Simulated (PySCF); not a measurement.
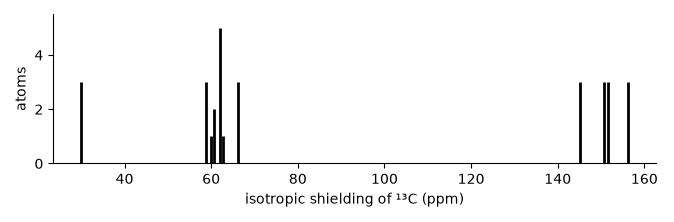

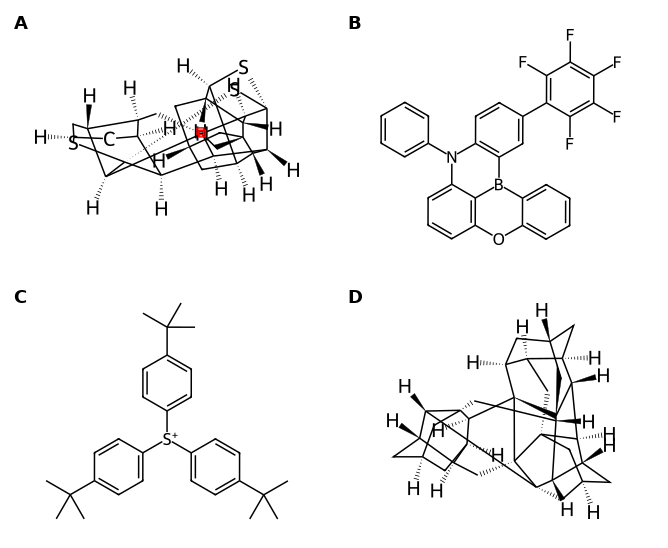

The sticks are computed shieldings of one of the molecules, for one fixed geometry (GFN2-xTB) with near-equal lines merged to their mean. Low shielding means a high chemical shift. Method: GIAO KT3/pcSseg-1 NMR shielding, non-relativistic, gas phase (PySCF 2.14.0).

Question: Match the spectrum to a structure.

Answer: C, `CC(C)(C)c1ccc([S+](c2ccc(C(C)(C)C)cc2)c2ccc(C(C)(C)C)cc2)cc1`. Its 30 C atoms give lines at 29.8 (3 atoms), 58.9 (3 atoms), 60.0, 60.8 (2 atoms), 62.0 (5 atoms), 62.8, 66.1 (3 atoms), 145.0 (3 atoms), 150.7 (3 atoms), 151.6 (3 atoms), 156.3 (3 atoms) ppm.

The geometry is semi-empirical. Around B such bond lengths and angles can be off by a tenth of an ångström or more and by several degrees, and values that hang on the shape move with them.

Time and hardware: 4 timed runs behind this (KT3/pcSseg-1 NMR shielding; inputs of 53 to 74 atoms) needed 2.4 to 3.9 min of wall time each, on 2 threads of Arm Neoverse N1 or Intel Xeon at 2.5 GHz. The hosts were shared with other jobs.
